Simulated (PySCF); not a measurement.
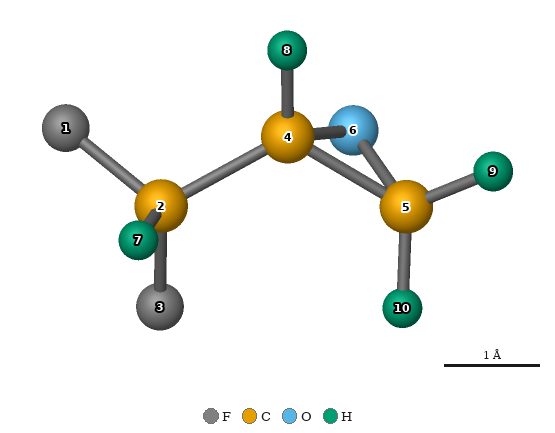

**Figure 1.** The structure as given in the input (ball-and-stick view, seen at a tilt; atoms are numbered from 1 in the order of the input).

# NMR shielding calculation of C3H4F2O

- system: C3H4F2O, SMILES FC(F)[C@H]1CO1
- method: GIAO PBE0/pcSseg-1 NMR shielding, non-relativistic, gas phase (PySCF 2.14.0)

The geometry comes from this level: GFN2-xTB. Figures and captions count atoms from 1; the log counts them from 0 in places.

Input file
```
{"job": {"kind": "nmr", "xc": "PBE0", "basis": "pcSseg-1", "pop": false}, "charge": 0, "multiplicity": 1}
F     -1.439743     1.753321    -0.425423
C     -1.022745     0.631333     0.205573
F     -1.820268    -0.373832    -0.208504
C      0.440160     0.355347    -0.099003
C      0.964831    -1.011694    -0.058809
O      0.754979    -0.336284    -1.262281
H     -1.190862     0.777371     1.286701
H      1.083993     1.196349     0.147527
H      1.999644    -1.172289     0.220472
H      0.285500    -1.831432     0.144776
```

The first line tells a small driver script what to run in PySCF; the rest is the geometry in Å.

Command:
```bash
OMP_NUM_THREADS=1 python <driver script> task.json out
```

Log
```
coarse grid: 9000 points
cycle   1  E = -390.9691226343  dE =  1.034e+00  |g| = 8.239e-01  |ddm| = 2.733e+00
cycle   2  E = -390.7898649932  dE =  1.793e-01  |g| = 1.332e+00  |ddm| = 1.322e+00
cycle   3  E = -391.0842680126  dE = -2.944e-01  |g| = 8.605e-02  |ddm| = 8.819e-01
cycle   4  E = -391.0851143704  dE = -8.464e-04  |g| = 5.412e-02  |ddm| = 7.089e-02
cycle   5  E = -391.0855913555  dE = -4.770e-04  |g| = 8.215e-03  |ddm| = 3.246e-02
cycle   6  E = -391.0856010398  dE = -9.684e-06  |g| = 2.831e-03  |ddm| = 7.500e-03
final grid: 89528 points
cycle   7  E = -391.1444292043  dE = -2.860e-05  |g| = 1.087e-02  |ddm| = 2.071e-02
cycle   8  E = -391.1443979062  dE =  3.130e-05  |g| = 1.728e-02  |ddm| = 1.506e-02
cycle   9  E = -391.1444498610  dE = -5.195e-05  |g| = 1.097e-03  |ddm| = 9.844e-03
cycle  10  E = -391.1444501050  dE = -2.439e-07  |g| = 2.242e-04  |ddm| = 8.893e-04
cycle  11  E = -391.1444501141  dE = -9.104e-09  |g| = 8.275e-05  |ddm| = 2.003e-04
cycle  12  E = -391.1444501152  dE = -1.161e-09  |g| = 1.567e-05  |ddm| = 6.812e-05
cycle  13  E = -391.1444501153  dE = -3.934e-11  |g| = 4.370e-06  |ddm| = 1.257e-05
```

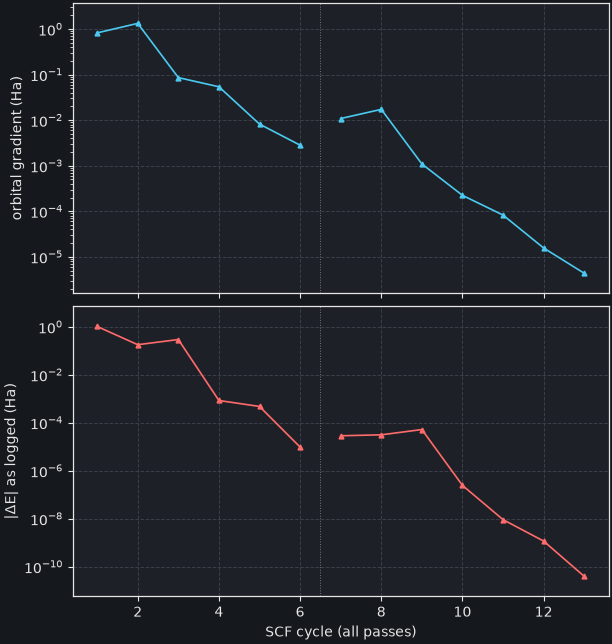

**Figure 2.** Convergence of the self-consistent field: orbital gradient and size of the energy change against the SCF cycle. The dotted line marks the change from a coarse to the final integration grid. The first 6 cycles use a coarse grid, the final grid takes over at cycle 7, and the field converges after 13 cycles in all.

```
converged SCF energy = -391.1444501153

GIAO shielding tensors (ppm)
atom      isotropic    diamagn.    paramagn.     s11        s22        s33       span
  0 F      317.297     470.214    -152.918    201.672    340.783    409.435    207.763
  1 C       67.343     236.356    -169.013     47.181     70.208     84.639     37.458
  2 F      335.261     472.297    -137.036    228.405    348.255    429.122    200.716
  3 C      137.667     251.444    -113.777     89.946    134.972    188.083     98.136
  4 C      146.270     250.860    -104.590     96.526    157.695    184.590     88.063
  5 O      325.787     394.229     -68.442    167.836    389.134    420.391    252.555
  6 H       25.450      27.431      -1.981     22.744     24.480     29.125      6.381
  7 H       28.856      29.708      -0.852     23.012     26.815     36.742     13.730
  8 H       29.109      29.092       0.017     23.538     25.995     37.795     14.257
  9 H       29.139      29.824      -0.686     23.170     28.205     36.041     12.871
```

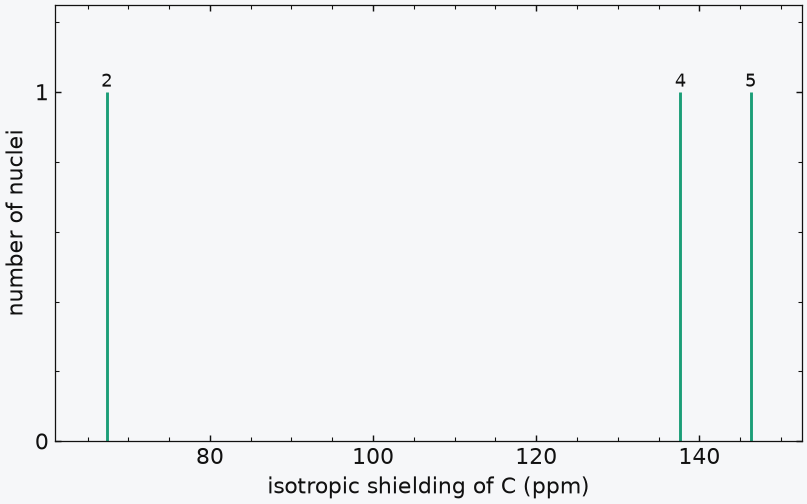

**Figure 3.** Isotropic shieldings of the carbon nuclei in this fixed geometry, labelled by atom number; shielding grows to the right, so chemical shift grows to the left. The least shielded is C2 (67.3 ppm), the most shielded C5 (146.3 ppm).

Key numbers

```tsv
quantity	value
outcome	converged
total energy	−391.144450 hartree
HOMO	−8.33 eV
LUMO	1.53 eV
dipole moment	3.38 D
isotropic shielding, F	317.3 to 335.3 ppm
isotropic shielding, C	67.3 to 146.3 ppm
isotropic shielding, O	325.8 ppm
isotropic shielding, H	25.4 to 29.1 ppm
hardware	1 CPU thread, shared host
wall time	20 s
peak memory	0.57 GiB
```

Hardware: one thread of Intel Xeon at 2.5 GHz. The machine was shared with other jobs.
